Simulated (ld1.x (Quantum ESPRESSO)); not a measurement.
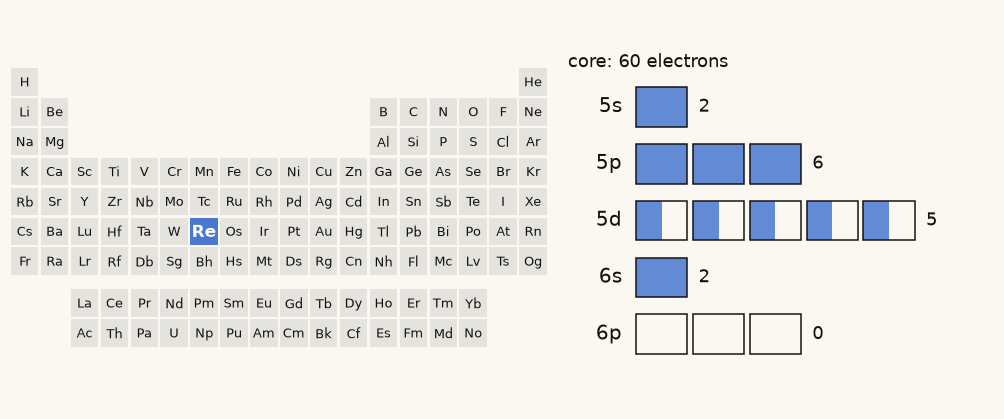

Left, the place of rhenium in the periodic table; right, the valence shells of the reference configuration: a box for each of the 2l + 1 orbitals, shaded by the share of the shell that is filled, with the electron count at the right.

## Re: pseudopotential generation (part 1 of 2)

- system: rhenium (Re, Z = 75), core [Kr] 4d10 4f14, reference valence 5s2 5p6 5d5 6s2 6p0, valence charge 15.
- method: TM potential, PBE, fully relativistic, made with ld1.x (Quantum ESPRESSO) 7.5

**The input**
```
 &input
   title='Re', zed=75., rel=2, dft='PBE', iswitch=3,
   config='[Xe] 4f14 5d5 6s2 6p0', rel_dist='average',
   nld=5, rlderiv=1.90, eminld=-8.0, emaxld=5.0, deld=0.04
 /
 &inputp
   pseudotype=2, tm=.true., lloc=0,
   nlcc=.true., new_core_ps=.true., rcore=0.85,
   file_pseudopw='Re.UPF', file_wfcaegen='ae.wfc', file_wfcncgen='nc.wfc', file_beta='beta', file_chi='chi'
 /
3
5P  2  1   6.00   0.00  1.35  1.35  0.0
5D  3  2   5.00   0.00  1.75  1.75  0.0
5S  1  0   2.00   0.00  1.25  1.25  0.0
 &test
   configts(1)='5s2 5p6 5d5 6s2 6p0'
 /
```

**Input of the test run**
```
 &input
   title='Re', zed=75., rel=2, dft='PBE', iswitch=2,
   config='[Xe] 4f14 5d5 6s2 6p0', rel_dist='average'
 /
 &test
   file_pseudo='Re.UPF', nconf=8,
   configts(1)='5s2 5p6 5d5 6s2 6p0',
   configts(2)='5s2 5p6 5d5 6s1 6p0',
   configts(3)='5s2 5p6 5d5 6s0 6p0',
   configts(4)='5s2 5p6 5d4 6s0 6p0',
   configts(5)='5s1 5p6 5d5 6s2 6p0',
   configts(6)='5s2 5p6 5d5 6s1 6p1',
   configts(7)='5s2 5p6 5d3 6s0 6p0',
   configts(8)='5s2 5p6 5d5 6s1.5 6p0'
 /
```

Hardware: 1 CPU thread, shared host.

Launched with:
```bash
ld1.x < Re.in > Re.out
```

**Log**
```
     Program LD1 v.7.5
     --------------------------- All-electron run ----------------------------

     Re
     dirac relativistic calculation

     atomic number is 75.00
     dft =PBE   lsd =0 sic =0 latt =0  beta=0.20 tr2=1.0E-14
     Exchange-correlation= PBE
                           (   1   4   3   4   0   0   0)
     mesh =1275 r(mesh) = 100.23444 a.u. xmin = -7.00 dx = 0.01250
     1 Ry =  13.60569312 eV, c = 137.03599908

     n l j   nl                  e(Ry)          e(Ha)          e(eV)
     Spin orbit split results
     1 0 0.5 1S 1( 2.00)     -5259.8009     -2629.9004    -71563.2368
     2 0 0.5 2S 1( 2.00)      -911.2838      -455.6419    -12398.6479
     2 1 0.5 2P 1( 2.00)      -871.8493      -435.9246    -11862.1139
     2 1 1.5 2P 1( 4.00)      -766.0217      -383.0109    -10422.2563
     3 0 0.5 3S 1( 2.00)      -210.9619      -105.4810     -2870.2832
     3 1 0.5 3P 1( 2.00)      -193.3868       -96.6934     -2631.1612
     3 1 1.5 3P 1( 4.00)      -170.4042       -85.2021     -2318.4673
     4 0 0.5 4S 1( 2.00)       -44.0235       -22.0117      -598.9696
     4 1 0.5 4P 1( 2.00)       -36.6949       -18.3474      -499.2591
     4 1 1.5 4P 1( 4.00)       -31.3336       -15.6668      -426.3156
     3 2 1.5 3D 1( 4.00)      -140.9406       -70.4703     -1917.5951
     3 2 2.5 3D 1( 6.00)      -135.9528       -67.9764     -1849.7321
     5 0 0.5 5S 1( 2.00)        -6.2512        -3.1256       -85.0513
     5 1 0.5 5P 1( 2.00)        -4.0379        -2.0190       -54.9387
     5 1 1.5 5P 1( 4.00)        -3.2309        -1.6155       -43.9591
     4 2 1.5 4D 1( 4.00)       -19.3164        -9.6582      -262.8130
     4 2 2.5 4D 1( 6.00)       -18.3260        -9.1630      -249.3381
     4 3 2.5 4F 1( 6.00)        -3.2039        -1.6020       -43.5918
     4 3 3.5 4F 1( 8.00)        -3.0194        -1.5097       -41.0804
     5 2 1.5 5D 1( 2.00)        -0.4344        -0.2172        -5.9103
     5 2 2.5 5D 1( 3.00)        -0.3696        -0.1848        -5.0283
     6 0 0.5 6S 1( 2.00)        -0.4372        -0.2186        -5.9490
     6 1 0.5 6P 1( 0.00)        -0.1255        -0.0627        -1.7074
     6 1 1.5 6P 1( 0.00)        -0.0876        -0.0438        -1.1915
     Averaged results
     1 0     1S 1( 2.00)     -5259.8009     -2629.9004    -71563.2368
     2 0     2S 1( 2.00)      -911.2838      -455.6419    -12398.6479
     2 1     2P 1( 6.00)      -801.2976      -400.6488    -10902.2088
     3 0     3S 1( 2.00)      -210.9619      -105.4810     -2870.2832
     3 1     3P 1( 6.00)      -178.0651       -89.0325     -2422.6986
     4 0     4S 1( 2.00)       -44.0235       -22.0117      -598.9696
     4 1     4P 1( 6.00)       -33.1207       -16.5604      -450.6301
     3 2     3D 1(10.00)      -137.9479       -68.9740     -1876.8773
     5 0     5S 1( 2.00)        -6.2512        -3.1256       -85.0513
     5 1     5P 1( 6.00)        -3.4999        -1.7500       -47.6190
     4 2     4D 1(10.00)       -18.7222        -9.3611      -254.7280
     4 3     4F 1(14.00)        -3.0985        -1.5492       -42.1567
     5 2     5D 1( 5.00)        -0.3955        -0.1978        -5.3811
     6 0     6S 1( 2.00)        -0.4372        -0.2186        -5.9490
     6 1     6P 1( 0.00)        -0.1002        -0.0501        -1.3635

     final scf error:  6.3E-15 reached in  28 iterations

     Etot =  -33435.567567 Ry,  -16717.783783 Ha, -454914.071707 eV

     Ekin =   37821.397676 Ry,   18910.698838 Ha,  514586.330262 eV
     Encl =  -83658.536991 Ry,  -41829.268495 Ha,-1138232.381414 eV
     Eh   =   13067.403076 Ry,    6533.701538 Ha,  177791.076165 eV
     Exc  =    -665.831328 Ry,    -332.915664 Ha,   -9059.096719 eV

     normalization and overlap integrals

     s(1S/1S) =  1.000000  <r> =   0.0180  <r2> =    0.0004  r(max) =   0.0112
     s(2S/2S) =  1.000000  <r> =   0.0756  <r2> =    0.0068  r(max) =   0.0644
     s(2P/2P) =  1.000000  <r> =   0.0625  <r2> =    0.0049  r(max) =   0.0483
     s(2P/2P) =  1.000000  <r> =   0.0705  <r2> =    0.0061  r(max) =   0.0547
     s(3S/3S) =  1.000000  <r> =   0.1969  <r2> =    0.0445  r(max) =   0.1818
     s(3P/3P) =  1.000000  <r> =   0.1870  <r2> =    0.0408  r(max) =   0.1708
     s(3P/3P) =  1.000000  <r> =   0.2019  <r2> =    0.0473  r(max) =   0.1841
     s(4S/4S) =  1.000000  <r> =   0.4404  <r2> =    0.2192  r(max) =   0.4148
     s(4P/4P) =  1.000000  <r> =   0.4450  <r2> =    0.2256  r(max) =   0.4148
     s(4P/4P) =  1.000000  <r> =   0.4784  <r2> =    0.2605  r(max) =   0.4415
     s(3D/3D) =  1.000000  <r> =   0.1765  <r2> =    0.0366  r(max) =   0.1451
     s(3D/3D) =  1.000000  <r> =   0.1811  <r2> =    0.0384  r(max) =   0.1488
     s(5S/5S) =  1.000000  <r> =   1.0365  <r2> =    1.2073  r(max) =   0.9347
     s(5P/5P) =  1.000000  <r> =   1.1373  <r2> =    1.4656  r(max) =   1.0075
     s(5P/5P) =  1.000000  <r> =   1.2400  <r2> =    1.7446  r(max) =   1.0860
     s(4D/4D) =  1.000000  <r> =   0.4934  <r2> =    0.2822  r(max) =   0.4361
     s(4D/4D) =  1.000000  <r> =   0.5048  <r2> =    0.2952  r(max) =   0.4471
     s(4F/4F) =  1.000000  <r> =   0.5761  <r2> =    0.4128  r(max) =   0.4148
     s(4F/4F) =  1.000000  <r> =   0.5849  <r2> =    0.4261  r(max) =   0.4200
     s(5D/5D) =  1.000000  <r> =   1.8812  <r2> =    4.2967  r(max) =   1.3945
     s(5D/5D) =  1.000000  <r> =   1.9719  <r2> =    4.7494  r(max) =   1.4478
     s(6S/6S) =  1.000000  <r> =   3.0724  <r2> =   10.8071  r(max) =   2.5728
     s(6P/6P) =  1.000000  <r> =   4.3394  <r2> =   22.2179  r(max) =   3.3452
     s(6P/6P) =  1.000000  <r> =   4.9333  <r2> =   28.7998  r(max) =   3.7906

     ------------------------ End of All-electron run ------------------------

     --------------------- Generating NC pseudopotential ---------------------

      Generating local pot.: lloc=0, matching radius rcloc =   1.2500

      Computing core charge for nlcc:

       r > 0.86 : true rho core
      Core charge pseudized with two Bessel functions
      Integrated core pseudo-charge :  28.76

     Fully relativistic calculation: |psi|^2

     Wfc 5P LC norm =  0.99962174 SC norm =  0.00037784 missing  0.00000041

     Wfc 5P LC norm =  0.99967805 SC norm =  0.00031954 missing  0.00000242

     Wfc 5D LC norm =  0.99985306 SC norm =  0.00014679 missing  0.00000016

     Wfc 5D LC norm =  0.99986511 SC norm =  0.00012352 missing  0.00001137

      Wfc   5P  rcut= 1.360  Using Troullier-Martins method

      Wfc   5P  rcut= 1.360  Using Troullier-Martins method

      Wfc   5D  rcut= 1.746  Using Troullier-Martins method

      Wfc   5D  rcut= 1.746  Using Troullier-Martins method

     ------------------- End of pseudopotential generation -------------------

     --------------------------- All-electron run ----------------------------

     Re
     dirac relativistic calculation

     atomic number is 75.00
     dft =PBE   lsd =0 sic =0 latt =0  beta=0.20 tr2=1.0E-14
     Exchange-correlation= PBE
                           (   1   4   3   4   0   0   0)
     mesh =1275 r(mesh) = 100.23444 a.u. xmin = -7.00 dx = 0.01250
     1 Ry =  13.60569312 eV, c = 137.03599908

     n l j   nl                  e(Ry)          e(Ha)          e(eV)
     Spin orbit split results
     1 0 0.5 1S 1( 2.00)     -5259.8009     -2629.9004    -71563.2368
     2 0 0.5 2S 1( 2.00)      -911.2838      -455.6419    -12398.6479
     2 1 0.5 2P 1( 2.00)      -871.8493      -435.9246    -11862.1139
     2 1 1.5 2P 1( 4.00)      -766.0217      -383.0109    -10422.2563
     3 0 0.5 3S 1( 2.00)      -210.9619      -105.4810     -2870.2832
     3 1 0.5 3P 1( 2.00)      -193.3868       -96.6934     -2631.1612
     3 1 1.5 3P 1( 4.00)      -170.4042       -85.2021     -2318.4673
     4 0 0.5 4S 1( 2.00)       -44.0235       -22.0117      -598.9696
     4 1 0.5 4P 1( 2.00)       -36.6949       -18.3474      -499.2591
     4 1 1.5 4P 1( 4.00)       -31.3336       -15.6668      -426.3156
     3 2 1.5 3D 1( 4.00)      -140.9406       -70.4703     -1917.5951
     3 2 2.5 3D 1( 6.00)      -135.9528       -67.9764     -1849.7321
     5 0 0.5 5S 1( 2.00)        -6.2512        -3.1256       -85.0513
     5 1 0.5 5P 1( 2.00)        -4.0379        -2.0190       -54.9387
     5 1 1.5 5P 1( 4.00)        -3.2309        -1.6155       -43.9591
     4 2 1.5 4D 1( 4.00)       -19.3164        -9.6582      -262.8130
     4 2 2.5 4D 1( 6.00)       -18.3260        -9.1630      -249.3381
     4 3 2.5 4F 1( 6.00)        -3.2039        -1.6020       -43.5918
     4 3 3.5 4F 1( 8.00)        -3.0194        -1.5097       -41.0804
     5 2 1.5 5D 1( 2.00)        -0.4344        -0.2172        -5.9103
     5 2 2.5 5D 1( 3.00)        -0.3696        -0.1848        -5.0283
     6 0 0.5 6S 1( 2.00)        -0.4372        -0.2186        -5.9490
     6 1 0.5 6P 1( 0.00)        -0.1255        -0.0627        -1.7074
     6 1 1.5 6P 1( 0.00)        -0.0876        -0.0438        -1.1915
     Averaged results
     1 0     1S 1( 2.00)     -5259.8009     -2629.9004    -71563.2368
     2 0     2S 1( 2.00)      -911.2838      -455.6419    -12398.6479
     2 1     2P 1( 6.00)      -801.2976      -400.6488    -10902.2088
     3 0     3S 1( 2.00)      -210.9619      -105.4810     -2870.2832
     3 1     3P 1( 6.00)      -178.0651       -89.0325     -2422.6986
     4 0     4S 1( 2.00)       -44.0235       -22.0117      -598.9696
     4 1     4P 1( 6.00)       -33.1207       -16.5604      -450.6301
     3 2     3D 1(10.00)      -137.9479       -68.9740     -1876.8773
     5 0     5S 1( 2.00)        -6.2512        -3.1256       -85.0513
     5 1     5P 1( 6.00)        -3.4999        -1.7500       -47.6190
     4 2     4D 1(10.00)       -18.7222        -9.3611      -254.7280
     4 3     4F 1(14.00)        -3.0985        -1.5492       -42.1567
     5 2     5D 1( 5.00)        -0.3955        -0.1978        -5.3811
     6 0     6S 1( 2.00)        -0.4372        -0.2186        -5.9490
     6 1     6P 1( 0.00)        -0.1002        -0.0501        -1.3635

     final scf error:  6.3E-15 reached in  28 iterations

     Etot =  -33435.567567 Ry,  -16717.783783 Ha, -454914.071707 eV

     Ekin =   37821.397676 Ry,   18910.698838 Ha,  514586.330262 eV
     Encl =  -83658.536991 Ry,  -41829.268495 Ha,-1138232.381414 eV
     Eh   =   13067.403076 Ry,    6533.701538 Ha,  177791.076165 eV
     Exc  =    -665.831328 Ry,    -332.915664 Ha,   -9059.096719 eV

     normalization and overlap integrals

     s(1S/1S) =  1.000000  <r> =   0.0180  <r2> =    0.0004  r(max) =   0.0112
     s(2S/2S) =  1.000000  <r> =   0.0756  <r2> =    0.0068  r(max) =   0.0644
     s(2P/2P) =  1.000000  <r> =   0.0625  <r2> =    0.0049  r(max) =   0.0483
     s(2P/2P) =  1.000000  <r> =   0.0705  <r2> =    0.0061  r(max) =   0.0547
     s(3S/3S) =  1.000000  <r> =   0.1969  <r2> =    0.0445  r(max) =   0.1818
     s(3P/3P) =  1.000000  <r> =   0.1870  <r2> =    0.0408  r(max) =   0.1708
     s(3P/3P) =  1.000000  <r> =   0.2019  <r2> =    0.0473  r(max) =   0.1841
     s(4S/4S) =  1.000000  <r> =   0.4404  <r2> =    0.2192  r(max) =   0.4148
     s(4P/4P) =  1.000000  <r> =   0.4450  <r2> =    0.2256  r(max) =   0.4148
     s(4P/4P) =  1.000000  <r> =   0.4784  <r2> =    0.2605  r(max) =   0.4415
     s(3D/3D) =  1.000000  <r> =   0.1765  <r2> =    0.0366  r(max) =   0.1451
     s(3D/3D) =  1.000000  <r> =   0.1811  <r2> =    0.0384  r(max) =   0.1488
     s(5S/5S) =  1.000000  <r> =   1.0365  <r2> =    1.2073  r(max) =   0.9347
     s(5P/5P) =  1.000000  <r> =   1.1373  <r2> =    1.4656  r(max) =   1.0075
     s(5P/5P) =  1.000000  <r> =   1.2400  <r2> =    1.7446  r(max) =   1.0860
     s(4D/4D) =  1.000000  <r> =   0.4934  <r2> =    0.2822  r(max) =   0.4361
     s(4D/4D) =  1.000000  <r> =   0.5048  <r2> =    0.2952  r(max) =   0.4471
     s(4F/4F) =  1.000000  <r> =   0.5761  <r2> =    0.4128  r(max) =   0.4148
     s(4F/4F) =  1.000000  <r> =   0.5849  <r2> =    0.4261  r(max) =   0.4200
     s(5D/5D) =  1.000000  <r> =   1.8812  <r2> =    4.2967  r(max) =   1.3945
     s(5D/5D) =  1.000000  <r> =   1.9719  <r2> =    4.7494  r(max) =   1.4478
     s(6S/6S) =  1.000000  <r> =   3.0724  <r2> =   10.8071  r(max) =   2.5728
     s(6P/6P) =  1.000000  <r> =   4.3394  <r2> =   22.2179  r(max) =   3.3452
     s(6P/6P) =  1.000000  <r> =   4.9333  <r2> =   28.7998  r(max) =   3.7906

     ------------------------ End of All-electron run ------------------------

     Computing logarithmic derivative in   1.89417
     Computing logarithmic derivative in   1.89417
     Computing the partial wave expansion
       no projector for channel:   0
     R is outside the sphere for l=    1 j= 0.50
     R is outside the sphere for l=    1 j= 1.50
     R is outside the sphere for l=    2 j= 1.50
     R is outside the sphere for l=    2 j= 2.50

     ---------------------- Testing the pseudopotential ----------------------

     Re
     dirac relativistic calculation

     atomic number is 75.00   valence charge is 15.00
     dft =PBE   lsd =0 sic =0 latt =0  beta=0.20 tr2=1.0E-14
     mesh =1275 r(mesh) = 100.23444 xmin = -7.00 dx = 0.01250

     n l  j  nl             e AE (Ry)       e PS (Ry)    De AE-PS (Ry)
     1 0 0.5 5S   1( 2.00)       -6.25116       -6.25120        0.00004
     2 1 0.5 5P   1( 2.00)       -4.03792       -4.03793        0.00001
     2 1 1.5 5P   1( 4.00)       -3.23094       -3.23099        0.00006
     3 2 1.5 5D   1( 2.00)       -0.43440       -0.43439       -0.00002
     3 2 2.5 5D   1( 3.00)       -0.36957       -0.36958        0.00001
     2 0 0.5 6S   1( 2.00)       -0.43724       -0.45638        0.01914  !
     3 1 0.5 6P   1( 0.00)       -0.12549       -0.13401        0.00851  !
     3 1 1.5 6P   1( 0.00)       -0.08758       -0.08878        0.00120

     eps = 7.5E-15  iter = 18

     Etot =  -33435.567567 Ry,  -16717.783783 Ha, -454914.071707 eV
     Etotps =  -259.488328 Ry,    -129.744164 Ha,   -3530.518563 eV

     Ekin =      48.272994 Ry,      24.136497 Ha,     656.787540 eV
     Encl =    -316.181283 Ry,    -158.090641 Ha,   -4301.865505 eV
     Ehrt =     126.993092 Ry,      63.496546 Ha,    1727.829033 eV
     Ecxc =    -122.190243 Ry,     -61.095121 Ha,   -1662.482946 eV
     (Ecc =     -99.453553 Ry,     -49.726777 Ha,   -1353.134522 eV)
     Epseu=       3.617112 Ry,       1.808556 Ha,      49.213314 eV

     ---------------------- End of pseudopotential test ----------------------
```

**Output of the test run (extracts)**
```
     ---------------------- Testing the pseudopotential ----------------------

     Re
     dirac relativistic calculation

     atomic number is 75.00   valence charge is 15.00
     dft =PBE   lsd =0 sic =0 latt =0  beta=0.20 tr2=1.0E-14
     mesh =1275 r(mesh) = 100.23444 xmin = -7.00 dx = 0.01250

     n l  j  nl             e AE (Ry)       e PS (Ry)    De AE-PS (Ry)
     1 0 0.5 5S   1( 2.00)       -6.25116       -6.25120        0.00004
     2 1 0.5 5P   1( 2.00)       -4.03792       -4.03793        0.00001
     2 1 1.5 5P   1( 4.00)       -3.23094       -3.23099        0.00006
     3 2 1.5 5D   1( 2.00)       -0.43440       -0.43439       -0.00002
     3 2 2.5 5D   1( 3.00)       -0.36957       -0.36958        0.00001
     2 0 0.5 6S   1( 2.00)       -0.43724       -0.45638        0.01914  !
     3 1 0.5 6P   1( 0.00)       -0.12549       -0.13401        0.00851  !
     3 1 1.5 6P   1( 0.00)       -0.08758       -0.08878        0.00120

     eps = 7.5E-15  iter = 18

     Etot =  -33435.567567 Ry,  -16717.783783 Ha, -454914.071707 eV
     Etotps =  -259.488328 Ry,    -129.744164 Ha,   -3530.518563 eV

     Ekin =      48.272994 Ry,      24.136497 Ha,     656.787540 eV
     Encl =    -316.181283 Ry,    -158.090641 Ha,   -4301.865505 eV
     Ehrt =     126.993092 Ry,      63.496546 Ha,    1727.829034 eV
     Ecxc =    -122.190243 Ry,     -61.095121 Ha,   -1662.482946 eV
     (Ecc =     -99.453553 Ry,     -49.726777 Ha,   -1353.134522 eV)
     Epseu=       3.617112 Ry,       1.808556 Ha,      49.213314 eV

     ---------------------- End of pseudopotential test ----------------------

     ---------------------- Testing the pseudopotential ----------------------

     Re
     dirac relativistic calculation

     atomic number is 75.00   valence charge is 15.00
     dft =PBE   lsd =0 sic =0 latt =0  beta=0.20 tr2=1.0E-14
     mesh =1275 r(mesh) = 100.23444 xmin = -7.00 dx = 0.01250

     n l  j  nl             e AE (Ry)       e PS (Ry)    De AE-PS (Ry)
     1 0 0.5 5S   1( 2.00)       -6.82185       -6.84404        0.02219  !
     2 1 0.5 5P   1( 2.00)       -4.60988       -4.63085        0.02096  !
     2 1 1.5 5P   1( 4.00)       -3.80389       -3.82380        0.01990  !
     3 2 1.5 5D   1( 2.00)       -0.99254       -1.01095        0.01841  !
     3 2 2.5 5D   1( 3.00)       -0.92431       -0.94273        0.01842  !
     2 0 0.5 6S   1( 1.00)       -0.93223       -0.97609        0.04386  !
     3 1 0.5 6P   1( 0.00)       -0.55869       -0.59342        0.03473  !
     3 1 1.5 6P   1( 0.00)       -0.49540       -0.51753        0.02214  !

     eps = 1.2E-15  iter = 19

     Etot =  -33434.887364 Ry,  -16717.443682 Ha, -454904.817082 eV
     Etotps =  -258.777103 Ry,    -129.388551 Ha,   -3520.841850 eV
     dEtot_ae =       0.680202 Ry
     dEtot_ps =       0.711225 Ry,   Delta E=      -0.031023 Ry

     Ekin =      48.301927 Ry,      24.150963 Ha,     657.181193 eV
     Encl =    -307.618459 Ry,    -153.809229 Ha,   -4185.362349 eV
     Ehrt =     118.522731 Ry,      59.261365 Ha,    1612.583906 eV
     Ecxc =    -121.674494 Ry,     -60.837247 Ha,   -1655.465822 eV
     (Ecc =     -99.453553 Ry,     -49.726777 Ha,   -1353.134522 eV)
     Epseu=       3.691192 Ry,       1.845596 Ha,      50.221222 eV

     ---------------------- End of pseudopotential test ----------------------

     ---------------------- Testing the pseudopotential ----------------------

     Re
     dirac relativistic calculation

     atomic number is 75.00   valence charge is 15.00
     dft =PBE   lsd =0 sic =0 latt =0  beta=0.20 tr2=1.0E-14
     mesh =1275 r(mesh) = 100.23444 xmin = -7.00 dx = 0.01250

     n l  j  nl             e AE (Ry)       e PS (Ry)    De AE-PS (Ry)
     1 0 0.5 5S   1( 2.00)       -7.47130       -7.51780        0.04650  !
     2 1 0.5 5P   1( 2.00)       -5.25954       -5.30327        0.04373  !
     2 1 1.5 5P   1( 4.00)       -4.45321       -4.49450        0.04129  !
     3 2 1.5 5D   1( 2.00)       -1.61709       -1.65589        0.03880  !
     3 2 2.5 5D   1( 3.00)       -1.54483       -1.58367        0.03884  !
     2 0 0.5 6S   1( 0.00)       -1.47456       -1.54755        0.07300  !
     3 1 0.5 6P   1( 0.00)       -1.04708       -1.11396        0.06688  !
     3 1 1.5 6P   1( 0.00)       -0.96073       -1.01024        0.04951  !

     eps = 9.7E-15  iter = 17

     Etot =  -33433.687508 Ry,  -16716.843754 Ha, -454888.492203 eV
     Etotps =  -257.518995 Ry,    -128.759497 Ha,   -3503.724417 eV
     dEtot_ae =       1.880059 Ry
     dEtot_ps =       1.969333 Ry,   Delta E=      -0.089275 Ry

     Ekin =      48.125525 Ry,      24.062762 Ha,     654.781118 eV
     Encl =    -297.908722 Ry,    -148.954361 Ha,   -4053.254648 eV
     Ehrt =     109.571029 Ry,      54.785514 Ha,    1490.789794 eV
     Ecxc =    -121.086753 Ry,     -60.543377 Ha,   -1647.469208 eV
     (Ecc =     -99.453553 Ry,     -49.726777 Ha,   -1353.134522 eV)
     Epseu=       3.779927 Ry,       1.889964 Ha,      51.428528 eV

     ---------------------- End of pseudopotential test ----------------------
```

(Continued in part 2.) Outcome of the run: generated; the Bessel test doesn't meet the 5d3/2 level; the pseudo-atom misses its reference levels by up to 0.26 eV (6s, which has no pseudo-wave of its own).

Timing: the run behind this took 3.6 s on one thread (processor not recorded).
